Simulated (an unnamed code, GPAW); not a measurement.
# A Ga chain with one Sn atom in line: relaxation, then transmission at several levels, part 4 of 4

Wanted: T(E) of a Ga chain with one Sn atom in line at a relaxed geometry in two programs, beside the unrelaxed structure.

GPAW 26.7.0 and the unnamed code; unnamed-code plane waves; relaxation of the junction with the lead ends held (the session's first sound run).

So far, transmission at the Fermi level (one spin): step 3 (plane waves, PBE) 0.998; step 5 (GPAW, szp: basis = "szp(dzp)", PBE, GPAW) 1.04; step 6 (GPAW, sz: basis = "sz(dzp)", PBE, GPAW) 1.05; step 7 (revPBE in the dzp basis: xc = "revPBE") 0.990; step 8 (without the relaxation: geometry = "as built", PBE, GPAW) 2.63.

### 10. The levels side by side (continued)

Table of transmission, zone mean, sum over the listed spins by energy, zero at the Fermi level:

```csv
energy (eV),pw-pbe,dzp,szp,sz,dzp-revPBE,asbuilt
-2.000,0.0676,0.0777,0.0622,0.0688,0.0848,0.998
-1.500,0,2.8e-7,1.8e-8,0.0308,0.0486,1.5e-5
-1.000,0.0940,0.107,0.160,0.170,0.108,0.999
-0.500,0.851,0.842,0.882,0.898,0.823,0.999
-0.250,1.43,1.42,1.17,1.01,1.44,1.31
0.000,0.998,1.02,1.04,1.05,0.990,2.63
0.500,1.62,1.63,1.69,1.67,1.61,2.53
1.000,2.42,2.42,2.47,2.45,2.40,2.63
1.500,2.68,2.67,2.67,2.68,2.67,2.75
2.000,2.77,2.79,2.78,2.76,2.78,2.83
```

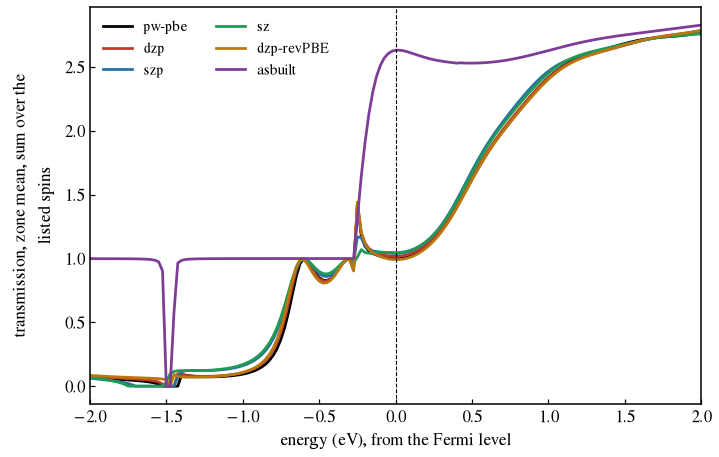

Transmission, zone mean, sum over the listed spins against energy.

### 11. Grid spacing 0.16, SCF mesh 1×1×1, density threshold 1e-06

The real-space grid carries density and potential; a coarse one breaks translation symmetry along the lead and scatters electrons that should pass. The SCF mesh sets the Fermi level of the repeated cell. The Hamiltonian is taken from the last density. The density threshold is one of the tests that end the cycle; the energy must settle too, so a loose value may not be the test that decides.

This step: GPAW LCAO, PAW setups; Landauer transmission from Green's functions with principal layers (ASE), zero bias (GPAW 26.7.0).

File run.py:

```python
import json
import numpy as np
from ase import Atoms
from ase.transport.calculators import TransportCalculator
from gpaw import GPAW, FermiDirac
from gpaw.lcao.tools import get_lcao_hamiltonian
from scipy.linalg import eigh

# The junction with lead layers at both ends, along the third cell vector
device = Atoms(
    ['Ga', 'Ga', 'Ga', 'Ga', 'Ga', 'Ga', 'Sn', 'Ga', 'Ga', 'Ga', 'Ga', 'Ga', 'Ga'],
    positions=[
        [4.50000, 4.50000, 1.27500],
        [4.50000, 4.50000, 3.82500],
        [4.50000, 4.50000, 6.37500],
        [4.50000, 4.50000, 8.92500],
        [5.34350, 4.06668, 11.51126],
        [4.51391, 4.44300, 14.10272],
        [5.44539, 4.18666, 16.61310],
        [4.52490, 4.51226, 19.11932],
        [5.39426, 4.32662, 21.74323],
        [4.50000, 4.50000, 24.39800],
        [4.50000, 4.50000, 26.94800],
        [4.50000, 4.50000, 29.49800],
        [4.50000, 4.50000, 32.04800]],
    cell=[[9.0, 0.0, 0.0], [0.0, 9.0, 0.0], [0.0, 0.0, 33.323]],
    pbc=True)

# One principal layer of the lead: the first 3 atoms of the device
lead = Atoms(
    ['Ga', 'Ga', 'Ga'],
    positions=[
        [4.50000, 4.50000, 1.27500],
        [4.50000, 4.50000, 3.82500],
        [4.50000, 4.50000, 6.37500]],
    cell=[[9.0, 0.0, 0.0], [0.0, 9.0, 0.0], [0.0, 0.0, 7.65]],
    pbc=True)

settings = dict(mode='lcao', basis='dzp', xc='PBE', h=0.16,
                occupations=FermiDirac(0.1), maxiter=250,
                mixer=dict(beta=0.1, nmaxold=8, weight=100.0),
                convergence=dict(density=1e-06))
energies = np.arange(-2, 2 + 1e-9, 0.025)
eta = 0.0001
n1, n2 = 1, 1
# k and -k transmit alike, so half of the mesh across the current serves
mesh = [(i, j) for i in range(n1) for j in range(n2) if (i, j) <= (-i % n1, -j % n2)]
weights = np.array([1 if (i, j) == (-i % n1, -j % n2) else 2 for i, j in mesh]) / (n1 * n2)

# [... helper functions left out ...]
fermi_lead = ground_state(lead, (1, 1, 15), 'lead.txt')
fermi_device = ground_state(device, (1, 1, 1), 'device.txt')
# [... loop over the mesh left out, but for ...]
        # Shift the lead onto the potential of the device's first layer
        shift = ((H[:, 0, 0] - H0[:, 0, 0]) / S0[0, 0]).real.mean()
# [...]
kT = 8.617333e-5 * 300
bias = [0.1, 0.2, 0.5, 1.0, 1.5, 2.0]
# [... integrals and printing left out ...]
```

On the command line:

```console
$ OMP_NUM_THREADS=1 OPENBLAS_NUM_THREADS=1 python run.py
```

Output:

```text
basis functions: device 179, principal layer 39
Fermi level: lead -2.8499 eV, device -2.7787 eV; lead shifted by -0.0023 eV
largest coupling past the next layer 6.03e-05 eV, largest misfit of the first layer 0.037 eV
  E-E_F (eV)   T (one spin)  [channel counts left out]
    -2.000    7.8290e-02
    -1.975    7.6166e-02
    -1.950    7.4143e-02
    -1.925    7.2211e-02
    -1.900    7.0360e-02
    -1.875    6.8579e-02
    -1.850    6.6856e-02
    -1.825    6.5178e-02
    -1.800    6.3529e-02
    -1.775    6.1892e-02
    -1.750    6.0241e-02
    -1.725    5.8547e-02
    -1.700    5.6766e-02
    -1.675    5.4836e-02
    -1.650    5.2662e-02
    -1.625    5.0093e-02
[...]
1.825    2.7684e+00
     1.850    2.7728e+00
     1.875    2.7772e+00
     1.900    2.7817e+00
     1.925    2.7864e+00
     1.950    2.7914e+00
     1.975    2.7967e+00
     2.000    2.8023e+00
conductance at 300 K: 1.0201 G0 a cell; thermopower -0.3278 uV/K
current from the zero-bias T(E) at 0.1 V: 7.9188 uA
current from the zero-bias T(E) at 0.2 V: 15.931 uA
current from the zero-bias T(E) at 0.5 V: 41.306 uA
current from the zero-bias T(E) at 1.0 V: 86.366 uA
current from the zero-bias T(E) at 1.5 V: 138.6 uA
current from the zero-bias T(E) at 2.0 V: 186.9 uA
```

The run finished with changed settings (h = 0.16, scf_mesh = [1, 1, 1] and conv = 1e-06); it serves as a test.

Side by side:

```csv
quantity,this run,sound run,difference
conductance (G₀),1.0201,1.0206,-5.8e-4
largest coupling past the next principal layer (eV),6.029e-5,6.030e-5,-1.4e-8
largest misfit of the first principal layer (eV),0.036529,0.036234,3.0e-4
shift that aligns the lead (eV),-0.0023410,-0.010344,0.00800
transmission at the Fermi level (one spin),1.0146,1.0160,-0.00138
```

### 12. What came out

```yaml
conductance: 1.02 G₀
transmission_at_the_fermi_level_mean_of_the_spins: 1.02
thermopower: about 0 (under 1.5 μV/K)
```

**Reading.** In the dzp basis the junction conducts 1.02 G₀ at 300 K, with T = 1.02 a spin at the Fermi level; the sz basis reaches that conductance within 10 %. Relaxation moved atoms by up to 1.00 Å and took the conductance from 2.61 to 1.02 G₀, as a ratio a larger change than the step from dzp to the minimal basis. Plane waves (PBE) give T = 0.998 there. At the Fermi level the three most open eigenchannels pass 0.62, 0.35 and 0.037. Measured against the first run (pw-pbe), the nearest curve is that of dzp (r.m.s. 0.019) and the farthest that of asbuilt (0.80). The leads kept an estimated spacing and the cell its length, so the junction may be under some tension or compression. Spin-orbit coupling is left out, which matters for the heavy atoms here. An evenly spaced straight chain is an idealisation: free chains tend to dimerise, zigzag or, where a band edge lies near the Fermi level, turn magnetic. The currents use the zero-bias T(E) throughout, which holds only while the bias is small against the distance to the nearest feature.

[Logs are printed without paths, hosts, clocks, repeated set-up lines and the standing remarks that a program may print on its own settings, such as how far it seeks lower states.]

[Hosts, paths, dates, database ids (printed as entryN), source tags and the programs' standing remarks are cut or masked in the printed files.]
